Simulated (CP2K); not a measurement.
# Formylacetaldehyde: bond lengths and angles

Formylacetaldehyde (C₃H₄O₂), its geometry optimised with PBE in CP2K. Hydrogen atoms carry no label.

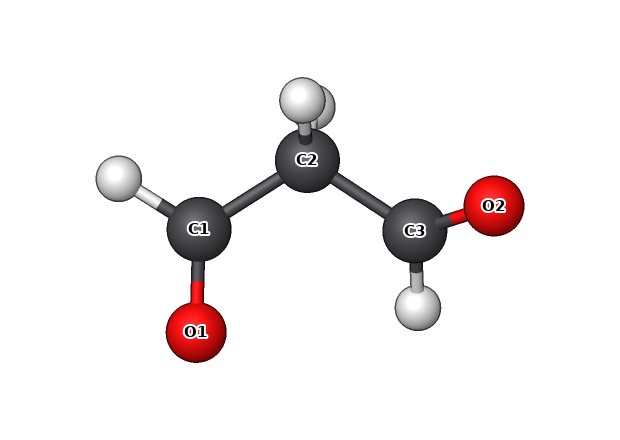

The atoms other than hydrogen don't lie in one plane. Among the bonds without hydrogen the shortest is a C–O bond with 1.219 Å, the longest a C–C bond with 1.514 Å.

| bond | length (Å) |
| --- | --- |
| O1–C1 | 1.220 |
| C1–C2 | 1.514 |
| C2–C3 | 1.514 |
| C3–O2 | 1.219 |

| angle | degrees |
| --- | --- |
| O1–C1–C2 | 124.3 |
| C1–C2–C3 | 114.4 |
| C2–C3–O2 | 122.8 |

The run (CP2K, relaxation, PBE, C3H4O2, 9 atoms, basis TZV2P-MOLOPT) took 3.3 min on 2 threads of Arm Neoverse V1, shared host.
